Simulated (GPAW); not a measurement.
# Where the electrons go in TiAs

TiAs in the hexagonal space group P6₃/mmc, with a = 3.663 Å and c = 6.124 Å. Plotted is the density by PBE in GPAW (a 450 eV cutoff and 7 × 7 × 4 k-points) minus the superposed densities of free spherical atoms, in a plane that holds the shortest As–Ti distance. The cell and the atoms were relaxed with PBE first. Red marks more electrons than in the free atoms, blue fewer; grey discs hide the 0.65 Å about each nucleus in or near the plane.

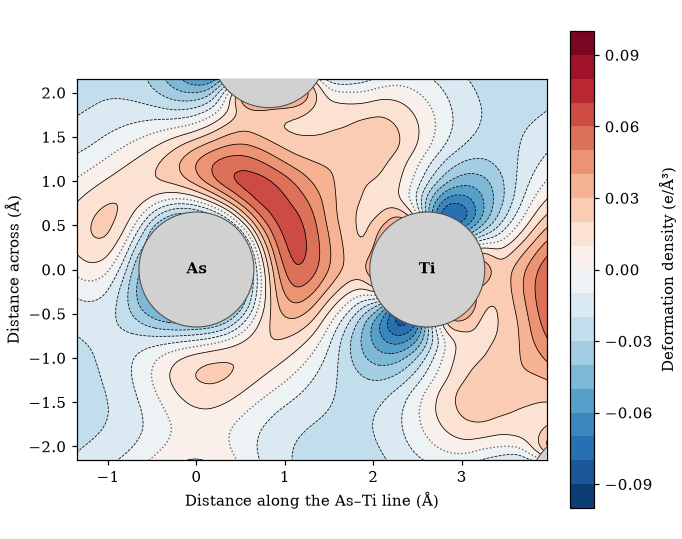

As and Ti are 2.61 Å apart, and the deformation density between them is highest about halfway, at 0.062 e/Å³. Counted over the region closer to an atom than to any other, the charges are As −0.12 e and Ti +0.12 e (positive where electrons were lost). Charges counted in this way are much smaller than oxidation numbers.

Unless a measurement is named, the values are calculated.

Run time: 8.6 s on 4 MPI ranks of Arm Neoverse V2, shared host (GPAW, SCF and density, PBE, TiAs, 4 atoms, k-mesh 7×7×4, cutoff 450 eV).
